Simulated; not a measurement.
# Al(111) with 4 thermally displaced layers, 2x2: scattering by thermal displacements, part 2 of 2

Aim: the resistivity of Al at 80 K from frozen thermal displacements between perfect leads. The measured value for the pure metal at this temperature is 0.245 µΩ cm (CRC Handbook of Chemistry and Physics, 84th ed., 2003, Electrical Resistivity of Pure Metals).

unnamed code; plane-wave DFT, PBE, PAW files; ballistic transport by layer matching (Landauer), zero bias; PAW set soft_1.

So far, open channels per spin nearest the Fermi level: step 2 (with 4 displaced layers) 5.41.

## 3. With 8 displaced layers

System of this step: Al(111) with 8 thermally displaced layers, 2x2. The cell holds 56 atoms: 56 Al. Cell: a = 5.725 Å, b = 5.725 Å, c = 32.761 Å, α = 87.5°, β = 92.5°, γ = 120.0°. It derives from Al. Regions: lead, 24 atoms (24 Al); scattering region, 32 atoms (32 Al). The structure is stacked along c, and the current runs across the ab planes.

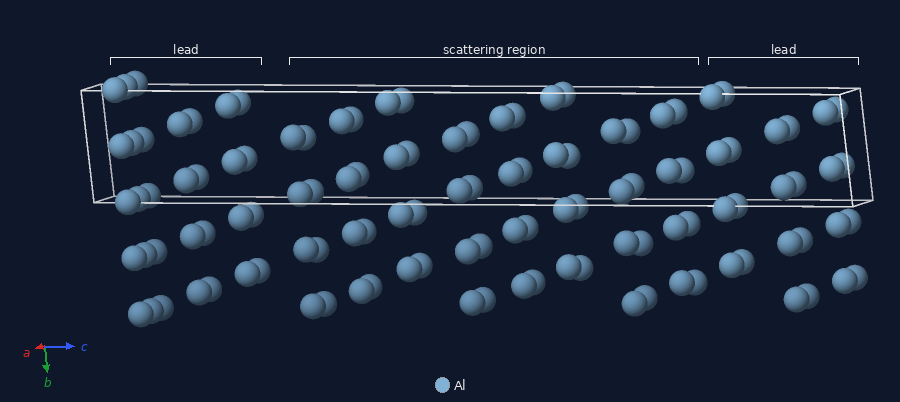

The cell of this step (aluminium light blue). 1×2×1 cells are drawn. Some periodic images of atoms are drawn too.

File input.yaml:

```yaml
crystal:
  lattice:
    - [5.7246940741, 0.0, 0.0]
    - [-2.862347037, 4.957730497, 0.0]
    - [-1.4311735185, 0.8262884162, 32.7193519684]
  atoms:
    - { symbol: Al, position: [0.005952381, 0.994047619, 0.0357142857] }
    - { symbol: Al, position: [0.005952381, 0.494047619, 0.0357142857] }
    - { symbol: Al, position: [0.505952381, 0.994047619, 0.0357142857] }
    - { symbol: Al, position: [0.505952381, 0.494047619, 0.0357142857] }
    - { symbol: Al, position: [0.1845238095, 0.3154761905, 0.1071428571] }
    - { symbol: Al, position: [0.1845238095, 0.8154761905, 0.1071428571] }
    - { symbol: Al, position: [0.6845238095, 0.3154761905, 0.1071428571] }
    - { symbol: Al, position: [0.6845238095, 0.8154761905, 0.1071428571] }
    - { symbol: Al, position: [0.3630952381, 0.1369047619, 0.1785714286] }
    - { symbol: Al, position: [0.3630952381, 0.6369047619, 0.1785714286] }
    - { symbol: Al, position: [0.8630952381, 0.1369047619, 0.1785714286] }
    - { symbol: Al, position: [0.8630952381, 0.6369047619, 0.1785714286] }
    - { symbol: Al, position: [0.0432044498, 0.9486348, 0.2526315873] }
    - { symbol: Al, position: [0.0546472988, 0.4660696681, 0.2507629124] }
    - { symbol: Al, position: [0.5438870289, 0.9414440774, 0.2511659603] }
    - { symbol: Al, position: [0.5372412477, 0.4360670443, 0.2506590711] }
    - { symbol: Al, position: [0.2222786439, 0.289696424, 0.3205947152] }
    - { symbol: Al, position: [0.2219113706, 0.7843365409, 0.3197643965] }
    - { symbol: Al, position: [0.7262337634, 0.2782904193, 0.3223638825] }
    - { symbol: Al, position: [0.7215724551, 0.7931847042, 0.3225779563] }
    - { symbol: Al, position: [0.4012363165, 0.1087126275, 0.3952496393] }
    - { symbol: Al, position: [0.4086701815, 0.5811878582, 0.3945343654] }
    - { symbol: Al, position: [0.9029508392, 0.1003326716, 0.3909453092] }
    - { symbol: Al, position: [0.9047281139, 0.5851964978, 0.3939338719] }
    - { symbol: Al, position: [0.0813915109, 0.9026646759, 0.4637111797] }
    - { symbol: Al, position: [0.0651786266, 0.4251986583, 0.4671617788] }
    - { symbol: Al, position: [0.5880206721, 0.900514291, 0.4631937851] }
    - { symbol: Al, position: [0.5950489097, 0.4422814531, 0.4650856673] }
    - { symbol: Al, position: [0.2497099806, 0.2477771022, 0.5356827229] }
    - { symbol: Al, position: [0.2492605158, 0.7347192377, 0.53644976] }
    - { symbol: Al, position: [0.7586414214, 0.2429523341, 0.5352932614] }
    - { symbol: Al, position: [0.7393400386, 0.7375720553, 0.5380055457] }
    - { symbol: Al, position: [0.4238552225, 0.0470087487, 0.6096771985] }
    - { symbol: Al, position: [0.4535107624, 0.5918789985, 0.6072615787] }
    - { symbol: Al, position: [0.9208623233, 0.0469124935, 0.6096570588] }
    - { symbol: Al, position: [0.9570654805, 0.5553914795, 0.605913924] }
    - { symbol: Al, position: [0.1142773033, 0.876582918, 0.6780575907] }
    - { symbol: Al, position: [0.1108473979, 0.3889642172, 0.6806506812] }
    - { symbol: Al, position: [0.6189606409, 0.898555215, 0.6777739858] }
    - { symbol: Al, position: [0.6027942651, 0.3605633637, 0.6758177224] }
    - { symbol: Al, position: [0.29679118, 0.2007528877, 0.7511013603] }
    - { symbol: Al, position: [0.3060972934, 0.7246496941, 0.751541863] }
    - { symbol: Al, position: [0.8017849285, 0.2071546815, 0.7486738337] }
    - { symbol: Al, position: [0.7803096445, 0.7025738535, 0.747854256] }
    - { symbol: Al, position: [0.4702380952, 0.0297619048, 0.8214285714] }
    - { symbol: Al, position: [0.4702380952, 0.5297619048, 0.8214285714] }
    - { symbol: Al, position: [0.9702380952, 0.0297619048, 0.8214285714] }
    - { symbol: Al, position: [0.9702380952, 0.5297619048, 0.8214285714] }
    - { symbol: Al, position: [0.1488095238, 0.8511904762, 0.8928571429] }
    - { symbol: Al, position: [0.1488095238, 0.3511904762, 0.8928571429] }
    - { symbol: Al, position: [0.6488095238, 0.8511904762, 0.8928571429] }
    - { symbol: Al, position: [0.6488095238, 0.3511904762, 0.8928571429] }
    - { symbol: Al, position: [0.3273809524, 0.1726190476, 0.9642857143] }
    - { symbol: Al, position: [0.3273809524, 0.6726190476, 0.9642857143] }
    - { symbol: Al, position: [0.8273809524, 0.1726190476, 0.9642857143] }
    - { symbol: Al, position: [0.8273809524, 0.6726190476, 0.9642857143] }
kpoints:
  mp_grid: { grid: [5, 5, 1] }
hamiltonian:
  xc: pbe
  pseudopotentials: { kind: paw, paw: { folder: soft_1 } }
scf:
  occupations: { method: fermi_dirac, width: 0.1 }
output:
  transmission:
    leads: [[0, 4]]
    kmesh: [10, 10]
    e_range: [-0.05, 0.05]
    de: 0.05
  write_potential: true
  write_density: true
  volumetric_format: npy
```

On the command line:

```console
$ dft run input.yaml --threads 4 --pin off --max-ram 15360MiB --backend cpu --events-out ev --progress --plain --runs-dir out
```

Numbers of over 12 decimals in the logs are rounded to 6 here.

Output:

```text
[...]
Crystal: 56 atoms, lattice volume = 928.624 Å³
Basis set: ecut = 420 eV, 18271 PW (Γ)
Bands: 140, of which v1, the nominal top of the filled ones, is band 84 counted from 1 (83 counted from 0)
Symmetry: 1 space group operations
[...]
k-points: 13 of 25 (time reversal used)
[...]
SCF iter   1: F=—  HF=-30101.431115 eV  |F-HF|=—  |Δ(HF+E_count)|=         —  Δρ=2.30e-2  dr2=6.31e0  ethr=3.10e-3  ⟨swp⟩=7.2  Hψ=8795  notcnv=0  defer=38
[...]
SCF iter   7: F=-30099.339256 eV  HF=-30099.339256 eV  |F-HF|=1.49e-8  |Δ(HF+E_count)|=   7.57e-9  Δρ=1.01e-6  dr2=2.36e-8  ethr=5.95e-11  ⟨swp⟩=12.8  Hψ=7393  notcnv=0
SCF 1 converged in 7 iterations: F = -30099.339256 eV  dr2 = 2.36e-8
[...]
transmission: 222 of 2132 steps passed
transmission: 432 of 2132 steps passed
[...]
transmission: 2132 of 2132 steps passed
SCF converged after 7 iterations
Free energy (F): -30099.339256 eV
[...]
Internal energy: -30098.429656 eV  (E = F + TS)
E sigma→0 (E₀):  -30098.884456 eV
Entropy (-TS):   -0.909600 eV (-16.243 meV/atom)
Fermi energy:    7.942662 eV
[...]
--- Band table (eV; the first three rows and the last of 13) ---
  k-point 0: bands = [... 80 lower, 6.5440, 6.5625, 6.5664, 7.0758, 7.0930, 7.1177, 7.1302, 7.1534, ... 52 higher]
  k-point 1: bands = [... 80 lower, 6.9512, 7.0855, 7.1215, 7.1363, 7.1534, 7.6660, 7.6842, 7.7036, ... 52 higher]
  k-point 2: bands = [... 80 lower, 7.9911, 8.0417, 8.0975, 8.1204, 8.1790, 8.1970, 8.2353, 8.2863, ... 52 higher]
  k-point 12: bands = [... 80 lower, 7.7632, 7.9280, 7.9492, 7.9780, 7.9930, 8.0045, 8.0187, 8.0367, ... 52 higher]
--- Transmission ---
  basis      : 253 plane waves across, 41 finite elements along
  points     : 52, standing for a mesh of 10 x 10
[...]
channels       : 5.530000e0 a spin
[...]
junction   : crystal 0 to crystal 0, 0.70 to 31.08 Å
    transmission   : 5.120344e0 a spin
[...]
```

The job ended after 9.7 min (4 threads of Arm Neoverse V1, shared host; peak memory 3.1 GiB).

Numbers from this step:

| Item | Value |
| --- | --- |
| free energy | -30099.3393 eV |
| energy at zero smearing | -30098.8845 eV |
| Fermi energy | 7.943 eV |
| transmission per spin nearest the Fermi level | 5.120 |
| open channels per spin nearest the Fermi level | 5.53 |
| step of the lead's potential | 3.2 meV |

Per spin. Table of transmission, zone mean by energy, zero at the Fermi level:

| energy (eV) | transmission, zone mean |
| --- | --- |
| -0.0500 | 4.96 |
| 0.0000 | 5.12 |
| 0.0500 | 5.24 |

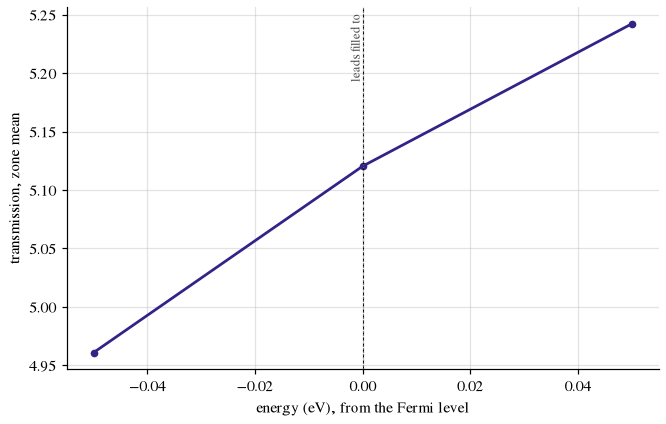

Transmission, zone mean against energy.

Over the solved energies the transmission per spin lies between 4.96 and 5.24, out of 5.45 channels of the lead on average (up to 5.59).

## 4. With 12 displaced layers

System of this step: Al(111) with 12 thermally displaced layers, 2x2. The cell holds 72 atoms: 72 Al. Its edges and angles: a = 5.725 Å, b = 5.725 Å, c = 42.068 Å, α = 90.0°, β = 90.0°, γ = 120.0°. It derives from Al. Regions: lead, 24 atoms (24 Al); scattering region, 48 atoms (48 Al). The structure is stacked along c, and the current runs across the ab planes.

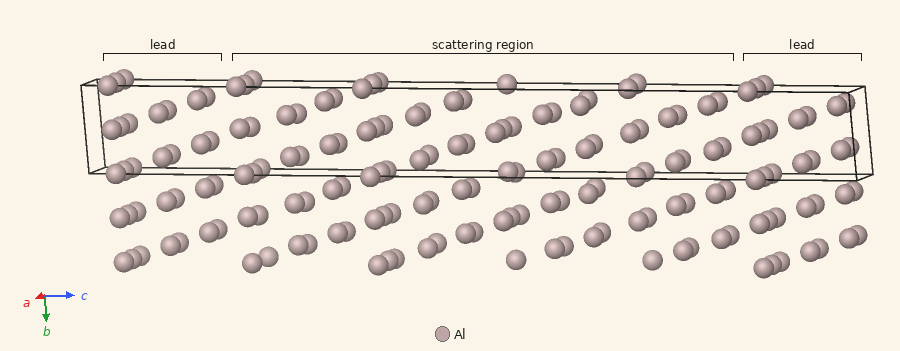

The cell of this step (aluminium light grey). 1×2×1 cells are drawn. Some periodic images of atoms are drawn too.

File input.yaml:

```yaml
crystal:
  lattice:
    - [5.7246940741, 0.0, 0.0]
    - [-2.862347037, 4.957730497, 0.0]
    - [0.0, 0.0, 42.0677382451]
  atoms:
    - { symbol: Al, position: [0.0, 0.0, 0.0277777778] }
    - { symbol: Al, position: [0.0, 0.5, 0.0277777778] }
    - { symbol: Al, position: [0.5, 0.0, 0.0277777778] }
    - { symbol: Al, position: [0.5, 0.5, 0.0277777778] }
    - { symbol: Al, position: [0.1666666667, 0.3333333333, 0.0833333333] }
    - { symbol: Al, position: [0.1666666667, 0.8333333333, 0.0833333333] }
    - { symbol: Al, position: [0.6666666667, 0.3333333333, 0.0833333333] }
    - { symbol: Al, position: [0.6666666667, 0.8333333333, 0.0833333333] }
    - { symbol: Al, position: [0.3333333333, 0.1666666667, 0.1388888889] }
    - { symbol: Al, position: [0.3333333333, 0.6666666667, 0.1388888889] }
    - { symbol: Al, position: [0.8333333333, 0.1666666667, 0.1388888889] }
    - { symbol: Al, position: [0.8333333333, 0.6666666667, 0.1388888889] }
    - { symbol: Al, position: [0.9934775412, 0.9988397469, 0.1948161097] }
    - { symbol: Al, position: [0.9842658004, 0.4758887122, 0.1943376726] }
    - { symbol: Al, position: [0.5092424248, 0.0135927307, 0.1952980284] }
    - { symbol: Al, position: [0.4884784672, 0.4909282422, 0.1974143718] }
    - { symbol: Al, position: [0.1863573001, 0.3562884542, 0.2531454806] }
    - { symbol: Al, position: [0.1602010866, 0.8381622681, 0.2506767753] }
    - { symbol: Al, position: [0.6761371655, 0.3401254927, 0.2502984623] }
    - { symbol: Al, position: [0.6591406789, 0.8145011187, 0.2497556798] }
    - { symbol: Al, position: [0.3260083348, 0.1682470349, 0.3048649258] }
    - { symbol: Al, position: [0.3451803013, 0.6769328964, 0.3060115364] }
    - { symbol: Al, position: [0.8373477348, 0.167831653, 0.3048940969] }
    - { symbol: Al, position: [0.8284415284, 0.6604542784, 0.3061286656] }
    - { symbol: Al, position: [0.0037961256, 0.0072858576, 0.359148516] }
    - { symbol: Al, position: [0.0048567812, 0.4904404261, 0.360026476] }
    - { symbol: Al, position: [0.4943261082, 0.9929385824, 0.3615411428] }
    - { symbol: Al, position: [0.4870652442, 0.4865952536, 0.3598617448] }
    - { symbol: Al, position: [0.1811852086, 0.3338880637, 0.4149420649] }
    - { symbol: Al, position: [0.1570065466, 0.8138312249, 0.4193101011] }
    - { symbol: Al, position: [0.6531192477, 0.3393339816, 0.4174696761] }
    - { symbol: Al, position: [0.652809098, 0.8370969753, 0.4181396261] }
    - { symbol: Al, position: [0.3400444983, 0.1699382239, 0.4736241677] }
    - { symbol: Al, position: [0.3371882668, 0.6708833944, 0.4720350519] }
    - { symbol: Al, position: [0.8342917738, 0.1548674327, 0.4733917648] }
    - { symbol: Al, position: [0.8210133588, 0.6529965042, 0.4727617449] }
    - { symbol: Al, position: [0.0244033126, 0.0120535981, 0.5270160925] }
    - { symbol: Al, position: [0.0047307133, 0.4943069791, 0.5275945841] }
    - { symbol: Al, position: [0.4864498901, 0.9709561714, 0.528060819] }
    - { symbol: Al, position: [0.4844533386, 0.4912588613, 0.5255999016] }
    - { symbol: Al, position: [0.1442934917, 0.3215105325, 0.5845528534] }
    - { symbol: Al, position: [0.1845930754, 0.8330174146, 0.5849460578] }
    - { symbol: Al, position: [0.6518189801, 0.3093688182, 0.5835547807] }
    - { symbol: Al, position: [0.6688179191, 0.8279610876, 0.5837797598] }
    - { symbol: Al, position: [0.334137315, 0.155844785, 0.6367074031] }
    - { symbol: Al, position: [0.3296089792, 0.6640212507, 0.6383679571] }
    - { symbol: Al, position: [0.8548637904, 0.1882950591, 0.6382734443] }
    - { symbol: Al, position: [0.8468163121, 0.6784602223, 0.6399423184] }
    - { symbol: Al, position: [0.0089307661, 0.9951212471, 0.6955372396] }
    - { symbol: Al, position: [0.0270116708, 0.5100730801, 0.6935287768] }
    - { symbol: Al, position: [0.5145078198, 0.015822574, 0.6949894876] }
    - { symbol: Al, position: [0.5035548827, 0.5193408491, 0.6925983677] }
    - { symbol: Al, position: [0.1720298195, 0.33313059, 0.7482367926] }
    - { symbol: Al, position: [0.1820836168, 0.8376937287, 0.7482764796] }
    - { symbol: Al, position: [0.6704934208, 0.3279236879, 0.7471893213] }
    - { symbol: Al, position: [0.6608404792, 0.8366366662, 0.7509390201] }
    - { symbol: Al, position: [0.3354135369, 0.1672327613, 0.806249795] }
    - { symbol: Al, position: [0.3384191801, 0.6814185219, 0.8057751196] }
    - { symbol: Al, position: [0.8399129274, 0.1734449982, 0.8039939727] }
    - { symbol: Al, position: [0.8352144374, 0.6858257555, 0.8060508523] }
    - { symbol: Al, position: [0.0, 0.0, 0.8611111111] }
    - { symbol: Al, position: [0.0, 0.5, 0.8611111111] }
    - { symbol: Al, position: [0.5, 0.0, 0.8611111111] }
    - { symbol: Al, position: [0.5, 0.5, 0.8611111111] }
    - { symbol: Al, position: [0.1666666667, 0.3333333333, 0.9166666667] }
    - { symbol: Al, position: [0.1666666667, 0.8333333333, 0.9166666667] }
    - { symbol: Al, position: [0.6666666667, 0.3333333333, 0.9166666667] }
    - { symbol: Al, position: [0.6666666667, 0.8333333333, 0.9166666667] }
    - { symbol: Al, position: [0.3333333333, 0.1666666667, 0.9722222222] }
    - { symbol: Al, position: [0.3333333333, 0.6666666667, 0.9722222222] }
    - { symbol: Al, position: [0.8333333333, 0.1666666667, 0.9722222222] }
    - { symbol: Al, position: [0.8333333333, 0.6666666667, 0.9722222222] }
kpoints:
  mp_grid: { grid: [5, 5, 1] }
hamiltonian:
  xc: pbe
  pseudopotentials: { kind: paw, paw: { folder: soft_1 } }
scf:
  occupations: { method: fermi_dirac, width: 0.1 }
output:
  transmission:
    leads: [[0, 4]]
    kmesh: [10, 10]
    e_range: [-0.05, 0.05]
    de: 0.05
  write_potential: true
  write_density: true
  volumetric_format: npy
```

Output:

```text
[...]
Crystal: 72 atoms, lattice volume = 1193.945 Å³
Basis set: ecut = 420 eV, 23469 PW (Γ)
Bands: 180, of which v1, the nominal top of the filled ones, is band 108 counted from 1 (107 counted from 0)
Symmetry: 1 space group operations
[...]
k-points: 13 of 25 (time reversal used)
[...]
SCF iter   1: F=—  HF=-38701.939335 eV  |F-HF|=—  |Δ(HF+E_count)|=         —  Δρ=2.30e-2  dr2=9.05e0  ethr=3.10e-3  ⟨swp⟩=6.5  Hψ=10737  notcnv=0  defer=86
[...]
SCF iter   7: F=-38699.217770 eV  HF=-38699.217770 eV  |F-HF|=2.33e-8  |Δ(HF+E_count)|=   5.03e-9  Δρ=1.23e-6  dr2=3.98e-8  ethr=4.63e-11  ⟨swp⟩=13.2  Hψ=10309  notcnv=0
SCF 1 converged in 7 iterations: F = -38699.217770 eV  dr2 = 3.98e-8
[...]
transmission: 273 of 2704 steps passed
transmission: 549 of 2704 steps passed
[...]
transmission: 2704 of 2704 steps passed
SCF converged after 7 iterations
Free energy (F): -38699.217770 eV
[...]
Internal energy: -38697.981509 eV  (E = F + TS)
E sigma→0 (E₀):  -38698.599640 eV
Entropy (-TS):   -1.236261 eV (-17.170 meV/atom)
Fermi energy:    7.959441 eV
[...]
--- Band table (eV; the first three rows and the last of 13) ---
  k-point 0: bands = [... 104 lower, 6.6000, 6.6205, 6.6415, 6.8360, 6.8469, 6.8517, 6.8689, 6.8812, ... 68 higher]
  k-point 1: bands = [... 104 lower, 6.9240, 6.9537, 7.1243, 7.1545, 7.1757, 7.1856, 7.2362, 7.4253, ... 68 higher]
  k-point 2: bands = [... 104 lower, 8.0156, 8.0489, 8.0739, 8.0883, 8.1117, 8.1220, 8.1563, 8.1770, ... 68 higher]
  k-point 12: bands = [... 104 lower, 7.7319, 7.9049, 7.9373, 7.9744, 7.9956, 8.0104, 8.0303, 8.0551, ... 68 higher]
--- Transmission ---
  basis      : 253 plane waves across, 52 finite elements along
  points     : 52, standing for a mesh of 10 x 10
[...]
channels       : 5.590000e0 a spin
[...]
junction   : crystal 0 to crystal 0, 0.70 to 40.43 Å
    transmission   : 5.074874e0 a spin
[...]
```

Elapsed: 13 min, on 4 threads; peak memory 4.9 GiB.

Numbers from this step:

```
free energy                                    : -38699.2178 eV
energy at zero smearing                        : -38698.5996 eV
Fermi energy                                   : 7.959 eV
transmission per spin nearest the Fermi level  : 5.075
open channels per spin nearest the Fermi level : 5.59
step of the lead's potential                   : 2.7 meV
```

Per spin. Table of transmission, zone mean by energy, zero at the Fermi level:

| energy (eV) | transmission, zone mean |
| --- | --- |
| -0.0500 | 4.91 |
| 0.0000 | 5.07 |
| 0.0500 | 5.10 |

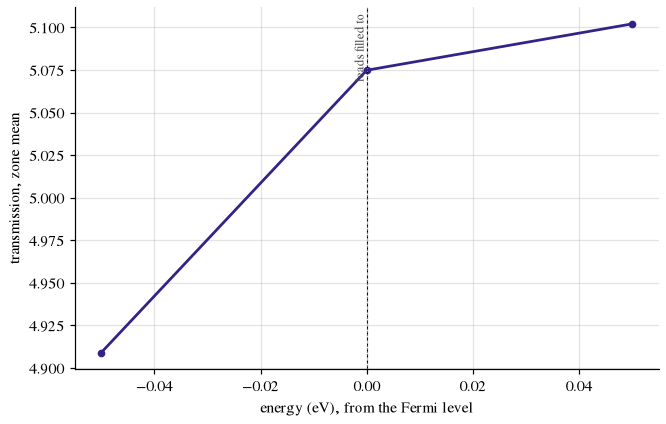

Transmission, zone mean against energy.

Over the solved energies the transmission per spin lies between 4.91 and 5.10, out of 5.49 channels of the lead on average (up to 5.59).

## 5. The fit

This step: plane-wave DFT, PBE, PAW files; ballistic transport by layer matching (Landauer), zero bias; resistivity from the slope of the area resistance; PAW set soft_1.

This step gave:

| Item | Value |
| --- | --- |
| resistivity | 2.359 µΩ cm |
| intercept | -0.003003 fΩ m² |
| scatter about the fit | 0.002772 fΩ m² |

Resistance, by row:

| run | length (Å) | T | channels N | RA (fΩ m²) |
| --- | --- | --- | --- | --- |
| n4 | 9.348 | 5.296 | 5.43 | 0.01709 |
| n8 | 18.7 | 5.108 | 5.45 | 0.04503 |
| n12 | 28.05 | 5.029 | 5.49 | 0.06121 |

The area resistance by length of the displaced region:

| length of the displaced region (Å) | area resistance (fΩ m²) |
| --- | --- |
| 9.35 | 0.0171 |
| 18.70 | 0.0450 |
| 28.05 | 0.0612 |

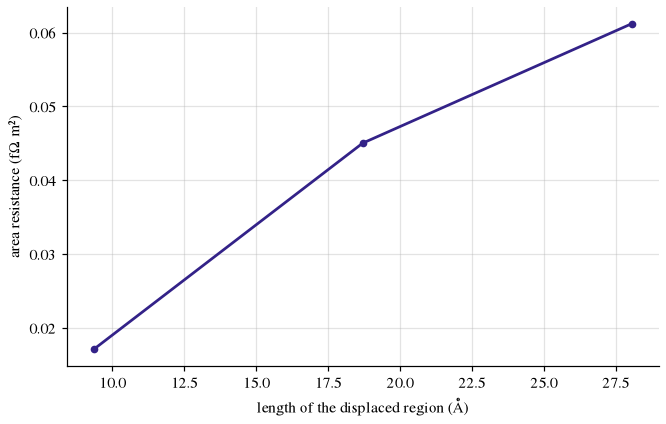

Area resistance, plotted against length of the displaced region.

The area resistance goes from 0.017 to 0.061 fΩ m² between 9.3 and 28.0 Å, a slope of 2.4 µΩ cm.

By hand from the end points: (0.06121 − 0.01709) fΩ m² / (28.05 − 9.35) Å = 2.4 µΩ cm, since 1 fΩ m² per Å is 1000 µΩ cm.

## 6. Summary of results

| Quantity | Value |
| --- | --- |
| resistivity from the slope | 2.36 µΩ cm |
| area resistance over 9.35 Å | 0.0171 fΩ m² |
| area resistance over 18.7 Å | 0.0450 fΩ m² |
| area resistance over 28.0 Å | 0.0612 fΩ m² |

The slope gives 2.4 µΩ cm. The points scatter by 0.0028 fΩ m² about the line, with one random draw a length in a 2x2 cell, so the slope is a rough value. The mean square of the displacements drawn is 0.75, 0.94 and 0.81 of the nominal one at the three lengths; with each resistance scaled back by that, the slope is 2.8 µΩ cm, the value used below. The lead's own channel count moves between the runs (5.43, 5.45 and 5.49), which shifts RA and the slope too. Read with a model of isotropic scattering on a spherical Fermi surface and the lead's 1.5×10¹⁵ S/m², this slope means a mean free path near 212 Å; over these lengths the model's slope is 1.18 times its bulk resistivity, which would be 2.4 µΩ cm. This far under the Debye temperature the model doesn't describe a real metal: frozen displacements count zero-point motion as scattering and turn electrons through all angles, while in the metal the short-wave phonons freeze out. The measured value is 0.245 µΩ cm (CRC Handbook of Chemistry and Physics, 84th ed., 2003, Electrical Resistivity of Pure Metals); the scaled slope is 12 times that and the corrected value 9.8: clearly high.

[Logs are printed without paths, hosts, clocks, repeated set-up lines and the standing remarks that a program may print on its own settings, such as how far it seeks lower states.]

[Hosts, paths, dates, database ids (printed as entryN), source tags and the programs' standing remarks are cut or masked in the printed files.]
